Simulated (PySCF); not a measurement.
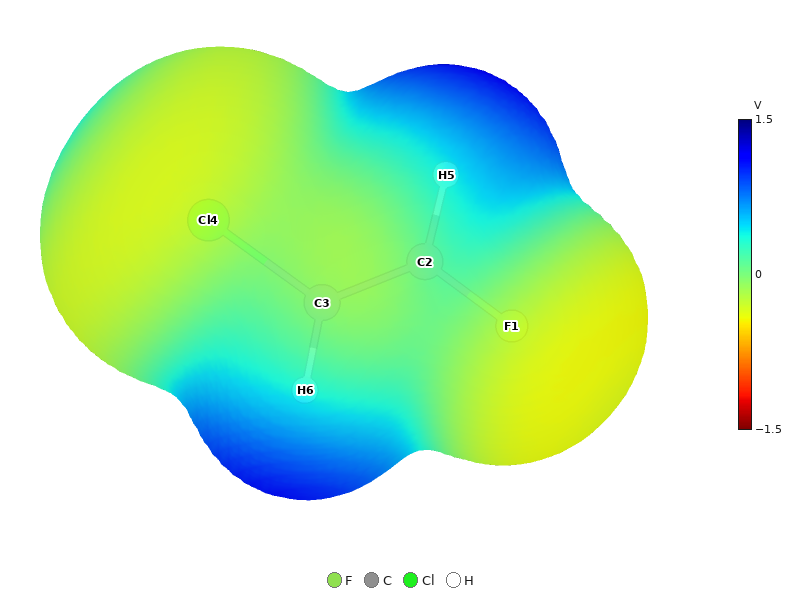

Figure 1: C2H2ClF (SMILES F/C=C/Cl). The molecular electrostatic potential painted on the density surface at 0.001 e/bohr³, seen at a tilt; the colour scale runs from red (negative) to blue (positive).

Geometry: PBE0-D3(BJ)/def2-SVP.

Computed with DFT single point, gas phase, functional wB97X (PySCF 2.14.0, density-fitted response routines).

```yaml
atoms:
  - { symbol: F, position_ang: [-1.6871, 0.6531, 0.1700] }
  - { symbol: C, position_ang: [-0.6674, -0.1848, 0.0430] }
  - { symbol: C, position_ang: [0.5833, 0.2607, -0.0468] }
  - { symbol: Cl, position_ang: [1.9165, -0.8114, -0.2098] }
  - { symbol: H, position_ang: [-0.9541, -1.2401, 0.0234] }
  - { symbol: H, position_ang: [0.8235, 1.3256, -0.0234] }
```

Q: Which sites attract a positive test charge, and which a negative one?

A: A positive charge is drawn to the negative regions and a negative charge to the positive ones. The most negative region (about −0.4 V) lies over F1, the most positive (about +1.1 V) over H5 and H6. Cl4 shows a σ-hole: about +0.4 V at the tip opposite its bond, against about −0.2 V on its flanks.

The PySCF run behind this (6 atoms in its input) took 4.7 s on one thread of Arm Neoverse V1, with a peak memory of 0.54 GiB. The host was shared with other jobs.
